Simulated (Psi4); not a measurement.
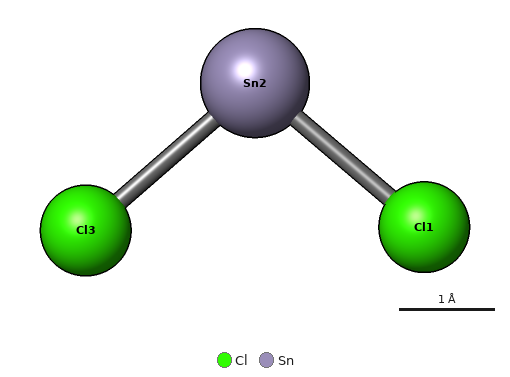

**Figure 1.** The input geometry (ball-and-stick view, seen on its broad side; atoms are numbered from 1 in the order of the input). Sticks mark near contacts. Bond lengths as drawn: Cl–Sn 2.36 Å.

## SnCl₂: single-point calculation

System: SnCl₂.
Method: HF/def2-SV(P), RHF, core potentials def2 (Psi4 1.11).

The geometry comes from this level: PBE0-D4/def2-TZVP.

## Input file (calc.inp)
```
memory 1600 MB

molecule {
  Cl     1.154200     1.220700     0.756000
  Sn    -0.796900     0.518900    -0.376600
  Cl    -0.368200    -1.804500    -0.392600
  units angstrom
  symmetry c1
}

set basis def2-SV(P)
set puream true
set scf_type pk

energy('hf')
print_variables()
```

Hardware: 1 thread of AMD EPYC (Zen 5), 16 GiB of memory available, shared host.

Command:
```bash
psi4 calc.inp calc.out -n 1
```

## Output
```
Psi4 1.11 release

   => Loading Basis Set <=

    Name: DEF2-SV(P)
    Role: ORBITAL
    Keyword: BASIS

    !!!  WARNING: ECP capability is in beta. Please check occupations closely.  !!!

         ---------------------------------------------------------
                                   SCF
                              RHF Reference
                        1 Threads,   1525 MiB Core
         ---------------------------------------------------------

  ==> Geometry <==

    Molecular point group: c1
    Full point group: Cs

    Geometry (in Angstrom), charge = 0, multiplicity = 1:

       Center              X                  Y                   Z               Mass
    ------------   -----------------  -----------------  -----------------  -----------------
         CL           1.771640920976     1.004910468349    -0.000000000000    34.968852682000
         SN          -0.483403132348     0.300017903792    -0.000000000000   119.902201630000
         CL          -0.114134443129    -2.033620432618     0.000000000000    34.968852682000

  Running in c1 symmetry.

  Rotational constants: A =      0.16002  B =      0.07539  C =      0.05125 [cm^-1]
  Rotational constants: A =   4797.17458  B =   2260.14019  C =   1536.31904 [MHz]
  Nuclear repulsion =  210.297974598311555

  Charge       = 0
  Multiplicity = 1
  Electrons    = 56
  Nalpha       = 28
  Nbeta        = 28

  ==> Algorithm <==

  SCF Algorithm Type is PK.
  DIIS enabled.
  MOM disabled.
  Fractional occupation disabled.
  Guess Type is SAD.
  Energy threshold   = 1.00e-06
  Density threshold  = 1.00e-06
  Integral threshold = 1.00e-12

  ==> Primary Basis <==

  Basis Set: DEF2-SV(P)
    Blend: DEF2-SV(P)
    Number of shells: 26
    Number of basis functions: 62
    Number of Cartesian functions: 66
    Spherical Harmonics?: true
    Max angular momentum: 2

  Core potential: DEF2-SV(P)
    Number of shells: 4
    Number of ECP primitives: 18
    Number of ECP core electrons: 28
    Max angular momentum: 3

  ==> Integral Setup <==

  Using in-core PK algorithm.
   Calculation information:
      Number of atoms:                   3
      Number of AO shells:              26
      Number of primitives:             59
      Number of atomic orbitals:        66
      Number of basis functions:        62

      Integral cutoff                 1.00e-12
      Number of threads:                 1

  Performing in-core PK
  Using 3816162 doubles for integral storage.
  We computed 53535 shell quartets total.
  Whereas there are 61776 unique shell quartets.

  ==> DiskJK: Disk-Based J/K Matrices <==

    J tasked:                  Yes
    K tasked:                  Yes
    wK tasked:                  No
    Memory [MiB]:             1144
    Schwarz Cutoff:          1E-12

  Minimum eigenvalue in the overlap matrix is 2.8770825823E-02.
  Reciprocal condition number of the overlap matrix is 8.8282717083E-03.
    Using symmetric orthogonalization.

  ==> Pre-Iterations <==

  SCF Guess: Superposition of Atomic Densities via on-the-fly atomic UHF (no occupation information).

   -------------------------
    Irrep   Nso     Nmo
   -------------------------
     A         62      62
   -------------------------
    Total      62      62
   -------------------------

  ==> Iterations <==

                        Total Energy        Delta E     RMS |[F,P]|

   @RHF iter SAD: -1130.29038896238217   -1.13029e+03   0.00000e+00
   @RHF iter   1: -1132.12283652314545   -1.83245e+00   4.36478e-03 DIIS/ADIIS
   @RHF iter   2: -1132.16353657382592   -4.07001e-02   1.69991e-03 DIIS/ADIIS
   @RHF iter   3: -1132.16904309561551   -5.50652e-03   2.63308e-04 DIIS/ADIIS
   @RHF iter   4: -1132.16936783477604   -3.24739e-04   1.04532e-04 DIIS/ADIIS
   @RHF iter   5: -1132.16944461408025   -7.67793e-05   2.44852e-05 DIIS
   @RHF iter   6: -1132.16944975625097   -5.14217e-06   6.45527e-06 DIIS
   @RHF iter   7: -1132.16945016420573   -4.07955e-07   1.84358e-06 DIIS
   @RHF iter   8: -1132.16945019631294   -3.21072e-08   3.98696e-07 DIIS
  Energy and wave function converged.

  ==> Post-Iterations <==

    Orbital Energies [Eh]
    ---------------------

    Doubly Occupied:

       1A   -104.768847     2A   -104.768809     3A    -10.531587
       4A    -10.531575     5A     -8.005750     6A     -8.005738
       7A     -8.003826     8A     -8.003815     9A     -8.003510
      10A     -8.003498    11A     -5.923098    12A     -4.113509
      13A     -4.109450    14A     -4.105974    15A     -1.381608
      16A     -1.378165    17A     -1.377594    18A     -1.374347
      19A     -1.369317    20A     -1.065572    21A     -1.045061
      22A     -0.620844    23A     -0.492936    24A     -0.470490
      25A     -0.463338    26A     -0.443185    27A     -0.433313
      28A     -0.371435

    Virtual:

      29A     -0.010008    30A      0.081301    31A      0.105514
      32A      0.246644    33A      0.336798    34A      0.342417
      35A      0.347086    36A      0.466583    37A      0.471805
      38A      0.481115    39A      0.547597    40A      0.637750
      41A      0.798565    42A      0.862790    43A      1.041096
      44A      1.053867    45A      1.054746    46A      1.055816
      47A      1.057861    48A      1.081580    49A      1.083128
      50A      1.091986    51A      1.093923    52A      1.159238
      53A      1.204421    54A      1.231693    55A      1.241048
      56A      1.276743    57A      1.510678    58A      1.534032
      59A     14.863667    60A     15.180996    61A     15.376978
      62A     52.156392

    Final Occupation by Irrep:
              A
    DOCC [    28 ]
    NA   [    28 ]
    NB   [    28 ]

  @RHF Final Energy: -1132.16945019631294

   => Energetics <=

    Nuclear Repulsion Energy =            210.2979745983115549
    One-Electron Energy =               -2066.6024372657411732
    Two-Electron Energy =                 724.1350124711167382
    Total Energy =                      -1132.1694501963129369

Computation Completed

Properties will be evaluated at   0.000000,   0.000000,   0.000000 [a0]

Properties computed using the SCF density matrix

 Multipole Moments:

 ------------------------------------------------------------------------------------
     Multipole            Electronic (a.u.)      Nuclear  (a.u.)        Total (a.u.)
 ------------------------------------------------------------------------------------

 L = 1.  Multiply by 2.5417464519 to convert [e a0] to [Debye]
 Dipole X            :        -34.3195828           33.1509764           -1.1686064
 Dipole Y            :         21.3000564          -20.5747249            0.7253315
 Dipole Z            :         -0.0000002            0.0000000           -0.0000002
 Magnitude           :                                                    1.3754079

 ------------------------------------------------------------------------------------

	total time  =          1 seconds =       0.02 minutes

  Variable Map:
  ----------------------------------------------------------------------------
  "CURRENT ENERGY"           =>   -1132.169450196313
  "CURRENT REFERENCE ENERGY" =>   -1132.169450196313
  "DD SOLVATION ENERGY"      =>       0.000000000000
  "HF KINETIC ENERGY"        =>    1001.545212651118
  "HF POTENTIAL ENERGY"      =>   -2133.714662847431
  "HF TOTAL ENERGY"          =>   -1132.169450196313
  "HF VIRIAL RATIO"          =>       2.130422706729
  "NUCLEAR REPULSION ENERGY" =>     210.297974598312
  "ONE-ELECTRON ENERGY"      =>   -2066.602437265741
  "PCM POLARIZATION ENERGY"  =>       0.000000000000
  "PE ENERGY"                =>       0.000000000000
  "SCF ITERATION ENERGY"     =>   -1132.169450196313
  "SCF ITERATIONS"           =>       8.000000000000
  "SCF TOTAL ENERGY"         =>   -1132.169450196313
  "TWO-ELECTRON ENERGY"      =>     724.135012471117

  Array Variable Map:
  ----------------------------------------------------------------------------
  "CURRENT DIPOLE"           =>      -1.168606448105 ... -0.000000154410 1 by 3
  "SCF DIPOLE"               =>      -1.168606448105 ... -0.000000154410 1 by 3
  "SCF TOTAL ENERGIES"       =>   -1130.290388962382 ... -1132.169450196313 1 by 9

    Psi4 run time: 0:00:00.75
```

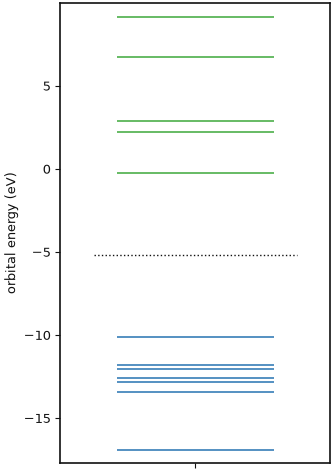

**Figure 2.** Orbital energies near the frontier; the dotted line parts filled from empty levels, and levels within 0.02 eV of each other stand side by side. Highest filled −10.11 eV, lowest empty −0.27 eV, 9.84 eV apart.

## Results in brief

| quantity | value |
| --- | --- |
| outcome | converged |
| total energy | −1132.169450 hartree |
| basis functions | 62 |
| HOMO | −10.11 eV |
| LUMO | −0.27 eV |
| dipole moment | 3.50 D |
| wall time | 1.5 s |
| peak memory | 0.21 GiB |
